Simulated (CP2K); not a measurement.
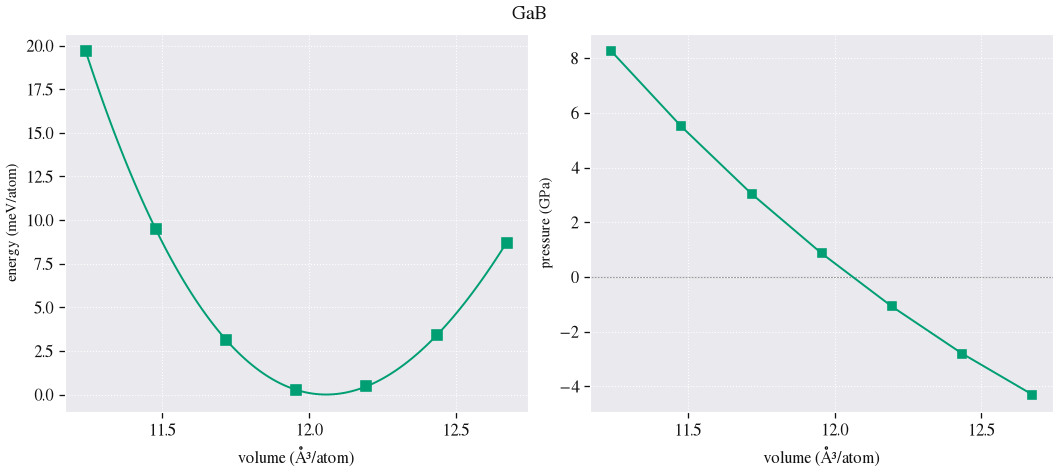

The picture above shows the energy and pressure against volume for GaB, space group P4/mmm (No. 123) (cell built by us, not taken from a database).

Cell as given: a = 2.718 Å, b = 2.718 Å, c = 3.236 Å, α = 90.00°, β = 90.00°, γ = 90.00°; 2 atoms.

Method: DFT in Gaussian orbitals with a plane-wave density, no spin polarisation; energies at scaled volumes of the given cell, shape and fractions fixed, counted from the fit's minimum, third-order Birch-Murnaghan fit (CP2K 2026.2). Level: PBE.

```
         setting                                                                                                                        value
          k mesh                                                                                                                      10×10×8
     occupations                                                                                                                  Fermi–Dirac
  smearing width                                                                                                                      0.05 eV
      potentials                                                                                                  GTH PBE with UZH TZVP basis
  density cutoff                                                                                                                      6123 eV
program settings  ngrids 5, basis sets Ga TZVP-MOLOPT-PBE-GTH-q13, basis sets B TZVP-MOLOPT-PBE-GTH-q3, cutoff ry 450 Ry, rel cutoff ry 60 Ry
```

### What equilibrium volume and bulk modulus follow from the curve?

A third-order Birch–Murnaghan fit gives V0 = 12.06 Å³/atom, B0 = 98.4 GPa and B′ = 5.0.

### What does the pressure do across the range?

It falls from 8.26 GPa at volume 11.24 Å³/atom to −4.30 GPa at 12.67 Å³/atom, and changes sign near 12.06 Å³/atom.

Caveats: shape and atomic fractions are frozen while scaling, which makes layered, chain and framework solids too stiff.

Cost: a run of the PBE equation of state behind this (2 atoms in its input) needed 7.9 min of wall time on one thread of Intel Xeon Platinum 8488C (Sapphire Rapids). The host was shared, so the time is rough.
